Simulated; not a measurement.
**C₄H₈BFSi (SMILES CC#CB(F)C[SiH3]): density, localisation and related maps**

```xyz
15

C     0.4215   -4.3193   -0.0523
C     0.3968   -2.9029   -0.3588
C     0.3641   -1.7129   -0.6248
C     1.3215    0.7784   -0.1819
B     0.3630   -0.2113   -0.9049
F    -0.5369    0.2696   -1.7665
Si    0.6769    1.1670    1.5539
H    -0.5606   -4.6539    0.3172
H     0.6543   -4.9070   -0.9542
H     1.1755   -4.5547    0.7145
H     1.4131    1.7301   -0.7293
H     2.3202    0.3356   -0.0367
H    -0.7140    1.7099    1.4886
H     1.5532    2.1852    2.2107
H     0.6686   -0.0689    2.3924
```

Geometry: PBE0-D3(BJ)/def2-SVP.

All numbers below come from an electronic-structure code, isolated molecule in a Gaussian basis; Kohn-Sham density functional theory, functional PBE0.

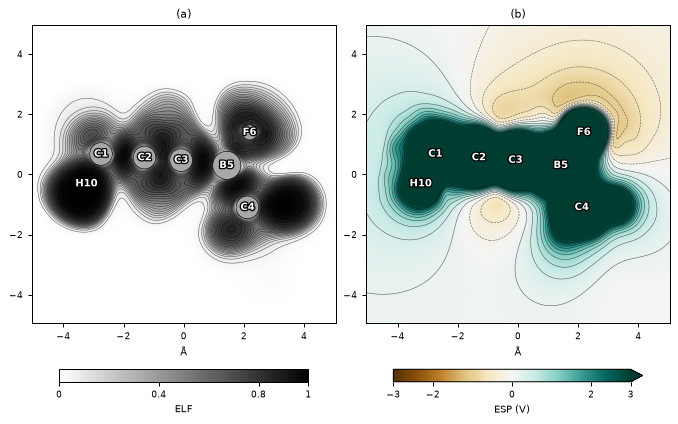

Figure 1. (a) ELF; (b) molecular electrostatic potential on the plane of atoms C3, B5 and C4. Grey discs cover the atomic cores in the ELF map.

> What do the fields say about this system?

- The section cuts through C, B, F and H sites.
- C–C (1.22 Å): the ELF peaks at about 0.85 between the atoms (a short, multiple covalent bond).
- B–F (1.34 Å): the ELF peaks at about 0.85 between the atoms, as expected for a shared but strongly polarised pair.
- C–B (1.53 Å): the ELF peaks at about 1 between the atoms; localised, covalent bonding.
- C–H (1.10 Å): the ELF climbs to about 1 towards the hydrogen, as it does in any bond to H: an ordinary covalent bond to hydrogen.
- The ELF also peaks beside F6, away from the bonds: lone-pair regions.
- In this plane, outside the dense part of the molecule, the potential is most negative (−1.2 V) near F6.

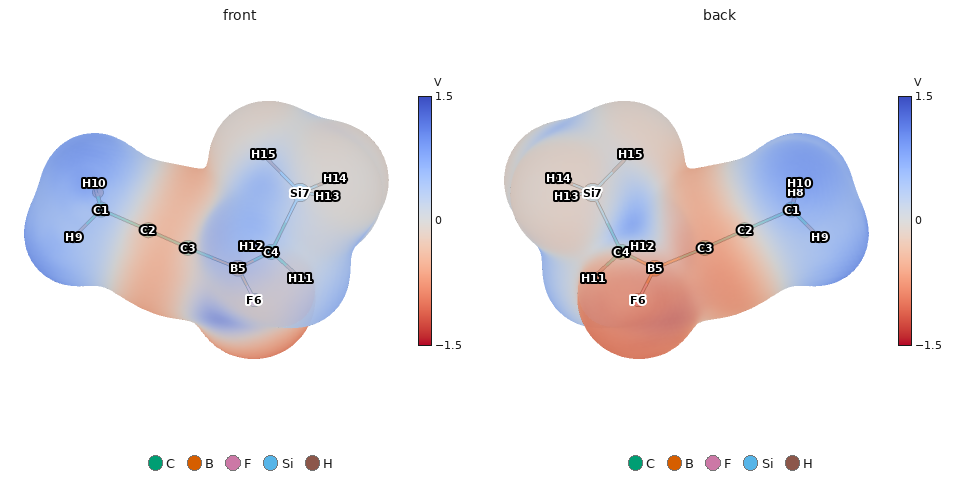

Figure 2. The molecular electrostatic potential painted on the density surface at 0.001 e/bohr³, seen from the front and from behind; red is negative and blue positive.

> Describe the electrostatic potential map.

The most negative region (about −1.0 V, or −23 kcal/mol for a unit charge) lies over F6, the most positive (about +0.9 V, or +21 kcal/mol for a unit charge) over H8, H9 and H10.

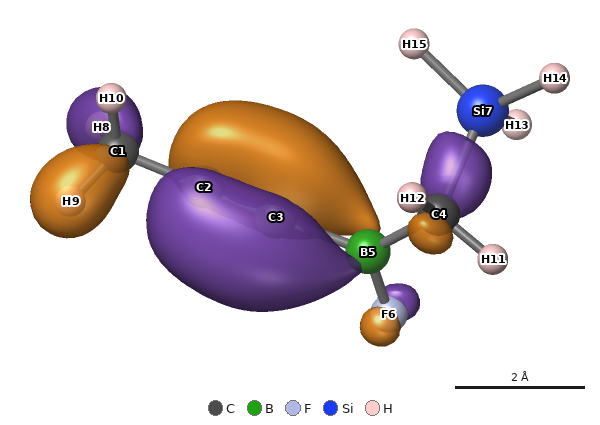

Figure 3. The HOMO−1 at ±0.1 Å⁻³ᐟ² (orange and purple are the two phases), seen across its widest extent.

> Describe this orbital and give its energy.

Its weight (Hirshfeld) is mainly on C3 (about 40 %) and C2 (about 35 %); π-bonding across C3–C2. Its energy is −8.08 eV.

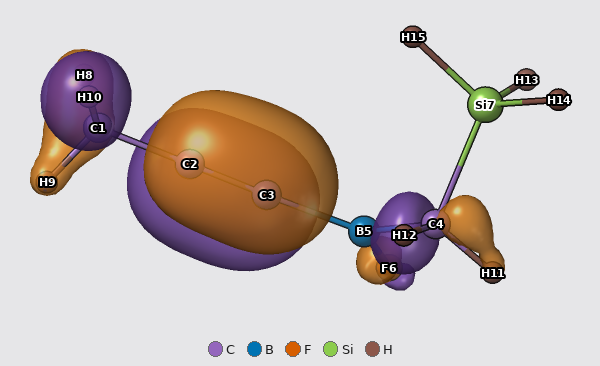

Figure 4. One frontier orbital at ±0.1 Å⁻³ᐟ² (orange and purple are the two phases), seen at a tilt.

> Which orbital is it: HOMO or LUMO?

The HOMO, at −7.84 eV. Its weight (Hirshfeld) is mainly on C3 (about 40 %), C2 (about 35 %) and C1 (about 5 %); π-bonding across C3–C2.

Time and hardware: the run behind this (15 atoms in its input) took 5.1 s of wall time on 4 threads of Arm Neoverse V2. Launch command: `dft run input.yaml --threads 4 --pin off --max-ram 7830MiB --events-out events.jsonl --progress --plain --runs-dir runs`. The host was shared with other jobs. The program was a development build.
